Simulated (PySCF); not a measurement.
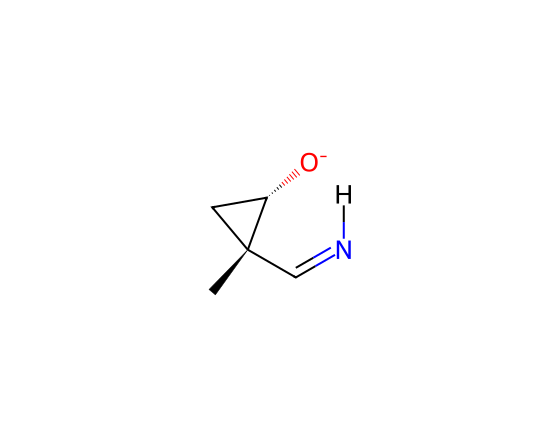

State: charge −1, singlet. The geometry was computed by an optimisation with GFN2-xTB. No frequency run is at hand to confirm it as a minimum. Properties computed with B3LYP/def2-SVPD, gas phase (PySCF 2.14.0).

What does the calculation give?

The species is C₅H₈NO⁻ (`[H]/N=C\[C@]1(C)C[C@@H]1[O-]`).
- HOMO energy (Kohn–Sham orbital): −0.17 eV
- mean static polarisability: 92.1 bohr³

The TDDFT B3LYP/def2-SVPD run behind this (15 atoms in its input) took 26 s (wall time) on one thread (processor not recorded).
